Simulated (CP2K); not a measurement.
**GFN1-xTB run of C2H7AlO (AlMe2(OH))**

What is the vertical electron affinity of C2H7AlO (AlMe2(OH)) at GFN1-xTB? Input form: an ASE script.

The results are computed with CP2K 2026.2.

2 further runs of the same task are left out: 2 set aside as unsound or not needed.

## (1) The system as given

C2H7AlO: 11 atoms, total charge 0, spin state singlet. As SMILES, `[CH3][Al]([CH3])[OH]`. The shape comes from GFN2-xTB, which is rough for such elements, and wasn't checked as a minimum.

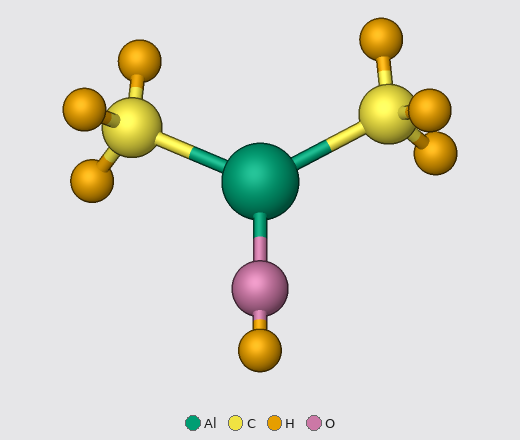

Viewed from a chosen angle; aluminium teal, carbon yellow, hydrogen amber, oxygen pink.

## (2) Energy and forces at GFN1-xTB

molecule.xyz

```xyz
11

Al    -0.186670    -0.324060     0.121880
C      1.785390    -0.442660    -0.183380
H      2.246580     0.528400    -0.368860
H      2.021220    -1.078020    -1.041490
H      2.294560    -0.888580     0.674940
C     -1.266100     1.337490    -0.144210
H     -1.668600     1.712210     0.801210
H     -2.128830     1.148380    -0.789470
H     -0.694280     2.151300    -0.594320
O     -0.975270    -1.681790     0.620720
H     -1.427990    -2.462660     0.902990
```

cp2k_ase.py

```python
import numpy as np
from ase.io import read
from ase.calculators.cp2k import CP2K

atoms = read("molecule.xyz")
atoms.set_cell([16.4, 16.6, 13.9])
atoms.center()
inp = """
&FORCE_EVAL
  METHOD Quickstep
  &DFT
    &QS
      METHOD XTB
      EPS_DEFAULT 1.0E-10
      &XTB
        GFN_TYPE TBLITE
        &TBLITE
          METHOD GFN1
        &END TBLITE
        CHECK_ATOMIC_CHARGES F
      &END XTB
    &END QS
    &POISSON
      PERIODIC NONE
      POISSON_SOLVER ANALYTIC
    &END POISSON
    &SCF
      SCF_GUESS ATOMIC
      EPS_SCF 1.0E-06
      MAX_SCF 150
      ADDED_MOS 2
      &DIAGONALIZATION
        ALGORITHM STANDARD
      &END DIAGONALIZATION
      &MIXING
        METHOD DIRECT_P_MIXING
        ALPHA 0.4
      &END MIXING
      &SMEAR ON
        METHOD FERMI_DIRAC
        ELECTRONIC_TEMPERATURE [K] 300
      &END SMEAR
    &END SCF
    &PRINT
      &MOMENTS
        PERIODIC F
        REFERENCE COM
        MAX_MOMENT 1
      &END MOMENTS
      &MO ON
        ENERGIES T
        OCCUPATION_NUMBERS T
        NDIGITS 6
        &EACH
          QS_SCF 0
        &END EACH
        ADD_LAST NUMERIC
      &END MO
      &HIRSHFELD OFF
      &END HIRSHFELD
    &END PRINT
  &END DFT
  &SUBSYS
  &END SUBSYS
&END FORCE_EVAL
"""
cp2k = CP2K(command="cp2k.psmp -s", label="calc", inp=inp, basis_set=None, basis_set_file=None, potential_file=None, pseudo_potential=None, xc=None, cutoff=None, max_scf=None, charge=None, uks=False,
            force_eval_method=None, print_level="LOW", poisson_solver=None, stress_tensor=False)
atoms.calc = cp2k
print("E / eV:", round(atoms.get_potential_energy(), 6))
forces = atoms.get_forces()
print(np.array2string(forces, precision=5, suppress_small=True))
print("largest force / (eV/A): %.4f" % np.linalg.norm(forces, axis=1).max())
```

Run with:

```bash
$ OMP_NUM_THREADS=1 python cp2k_ase.py
```

The program printed:

```text
E / eV: -381.768977
[[ 0.66945  1.16196 -0.42629]
 [-0.09398 -0.16134  0.0585 ]
 [-0.00263  0.1219  -0.00515]
 [-0.03228 -0.04902 -0.0992 ]
 [ 0.02822 -0.01525  0.10099]
 [-0.09551 -0.14657  0.04327]
 [ 0.00908  0.00502  0.1033 ]
 [-0.0408  -0.02909 -0.0709 ]
 [ 0.08634  0.02659 -0.03879]
 [-0.36801 -0.63759  0.23101]
 [-0.15988 -0.27661  0.10327]]
largest force / (eV/A): 1.4071
```

calc.out, cut to the lines that bear on the results:

```text
CP2K| version string:                                       CP2K version 2026.2
[...]
 GLOBAL| Method name                                                        CP2K
[...]
 GLOBAL| Run type                                                   ENERGY_FORCE
[...]
 *** WARNING in qs_kind_types.F:2330 :: Information provided in the input ***
 *** file regarding BASIS for KIND <Al> will be ignored!                  ***
 *** WARNING in qs_kind_types.F:2330 :: Information provided in the input ***
 *** file regarding BASIS for KIND <C> will be ignored!                   ***
 *** WARNING in qs_kind_types.F:2330 :: Information provided in the input ***
 *** file regarding BASIS for KIND <H> will be ignored!                   ***
 *** WARNING in qs_kind_types.F:2330 :: Information provided in the input ***
 *** file regarding BASIS for KIND <O> will be ignored!                   ***
[...]
                             - Atoms:                                         11
[...]
                             - Spherical basis functions:                     35
[...]
 Number of electrons:                                                         24
[...]
  *** SCF run converged in    12 steps ***
[...]
  Fermi energy:                                                -0.24988456611660
[...]
 TB_DIPOLE| Moment [Debye]          0.01105149       0.01352987      -0.01330105
 TB_DIPOLE| Derivative [a.u.]       0.00000000       0.00000000       0.00000000
[...]
 ENERGY| Total FORCE_EVAL ( QS ) energy [hartree]            -14.029752363965670
[...]
```

It took 1.3 s on 1 thread of Intel Xeon 6975P-C (Granite Rapids), shared host; peak memory 0.19 GiB.

## (3) The doublet anion at the same level

molecule.xyz is that of step 2.

run.py

```python
import numpy as np
from ase.io import read
from ase.calculators.cp2k import CP2K

atoms = read("molecule.xyz")
atoms.set_cell([16.4, 16.6, 13.9])
atoms.center()
cp2k_input = """
&FORCE_EVAL
  METHOD QS
  &DFT
    CHARGE -1
    MULTIPLICITY 2
    LSD T
    &QS
      METHOD XTB
      EPS_DEFAULT 1.0E-10
      &XTB
        GFN_TYPE TBLITE
        &TBLITE
          METHOD GFN1
        &END TBLITE
        CHECK_ATOMIC_CHARGES F
      &END XTB
    &END QS
    &POISSON
      PERIODIC NONE
      POISSON_SOLVER ANALYTIC
    &END POISSON
    &SCF
      SCF_GUESS ATOMIC
      EPS_SCF 1.0E-06
      MAX_SCF 150
      ADDED_MOS 8
      &DIAGONALIZATION
        ALGORITHM STANDARD
      &END DIAGONALIZATION
      &MIXING
        METHOD DIRECT_P_MIXING
        ALPHA 0.4
      &END MIXING
      &SMEAR ON
        METHOD FERMI_DIRAC
        ELECTRONIC_TEMPERATURE [K] 300
      &END SMEAR
    &END SCF
    ! extra output
    &PRINT
      &MOMENTS
        PERIODIC F
        REFERENCE COM
        MAX_MOMENT 1
      &END MOMENTS
      &MO ON
        ENERGIES T
        OCCUPATION_NUMBERS T
        NDIGITS 6
        &EACH
          QS_SCF 0
        &END EACH
        ADD_LAST NUMERIC
      &END MO
      &HIRSHFELD OFF
      &END HIRSHFELD
    &END PRINT
  &END DFT
  ! structure
  &SUBSYS
  &END SUBSYS
&END FORCE_EVAL
"""
calc = CP2K(command="cp2k.psmp -s", label="gas", inp=cp2k_input, basis_set=None, basis_set_file=None, potential_file=None, pseudo_potential=None, xc=None, cutoff=None, max_scf=None, charge=None, uks=False,
            force_eval_method=None, print_level="LOW", poisson_solver=None, stress_tensor=False)
atoms.calc = calc
print("E / eV:", round(atoms.get_potential_energy(), 6))
forces = atoms.get_forces()
print(np.array2string(forces, precision=5, suppress_small=True))
print("largest force / (eV/A): %.4f" % np.linalg.norm(forces, axis=1).max())
```

Run with:

```bash
$ OMP_NUM_THREADS=1 python run.py
```

The program printed:

```text
E / eV: -384.832452
[[ 0.61376  1.0597  -0.36034]
 [ 3.23298 -0.46097 -0.44095]
 [ 0.12625  0.18762 -0.02263]
 [ 0.10443 -0.10349 -0.24429]
 [ 0.20081 -0.0234   0.18843]
 [-1.99872  2.60451 -0.37801]
 [-0.06782  0.1647   0.20771]
 [-0.16558  0.05934 -0.19069]
 [ 0.07287  0.16371 -0.09278]
 [-1.81622 -3.13015  1.14163]
 [-0.30276 -0.52157  0.19192]]
largest force / (eV/A): 3.7947
```

gas.out, cut to the lines that bear on the results:

```text
CP2K| version string:                                       CP2K version 2026.2
[...]
 GLOBAL| Method name                                                        CP2K
[...]
 GLOBAL| Run type                                                   ENERGY_FORCE
[...]
 *** WARNING in qs_kind_types.F:2330 :: Information provided in the input ***
 *** file regarding BASIS for KIND <Al> will be ignored!                  ***
 *** WARNING in qs_kind_types.F:2330 :: Information provided in the input ***
 *** file regarding BASIS for KIND <C> will be ignored!                   ***
 *** WARNING in qs_kind_types.F:2330 :: Information provided in the input ***
 *** file regarding BASIS for KIND <H> will be ignored!                   ***
 *** WARNING in qs_kind_types.F:2330 :: Information provided in the input ***
 *** file regarding BASIS for KIND <O> will be ignored!                   ***
[...]
                             - Atoms:                                         11
[...]
                             - Spherical basis functions:                     35
[...]
 Number of electrons:                                                         13
[...]
  *** SCF run converged in    11 steps ***
[...]
  Fermi energy:                                                -0.00466243434491
[...]
 TB_DIPOLE| Moment [Debye]         -0.68168876      -1.17971456       0.43141308
 TB_DIPOLE| Derivative [a.u.]       0.00000000       0.00000000       0.00000000
[...]
 ENERGY| Total FORCE_EVAL ( QS ) energy [hartree]            -14.142333010017204
[...]
```

Wall time 1.4 s (1 thread of Intel Xeon 6975P-C (Granite Rapids), shared host); peak memory 0.19 GiB.

## (4) What came out

At GFN1-xTB:

```
                                                  quantity         value
                             singlet C2H7AlO: total energy  -14.02975 Eh
singlet C2H7AlO: dipole moment (from atomic charges alone)        0.02 D
                              singlet C2H7AlO: HOMO energy     -10.80 eV
                              singlet C2H7AlO: LUMO energy      -5.90 eV
                            singlet C2H7AlO: HOMO–LUMO gap       4.90 eV
                               doublet anion: total energy  -14.14233 Eh
         doublet anion: HOMO energy (highest over α and β)      -0.28 eV
          doublet anion: LUMO energy (lowest over α and β)       0.02 eV
         vertical electron affinity (to the doublet anion)      3.063 eV
```

In words: At fixed nuclei the extra electron is bound by 3.06 eV (71 kcal/mol). A minimal valence basis can't be trusted even for the sign of an electron affinity. xTB total energies overstate such differences by several eV unless an empirical shift is taken off; none is applied here.
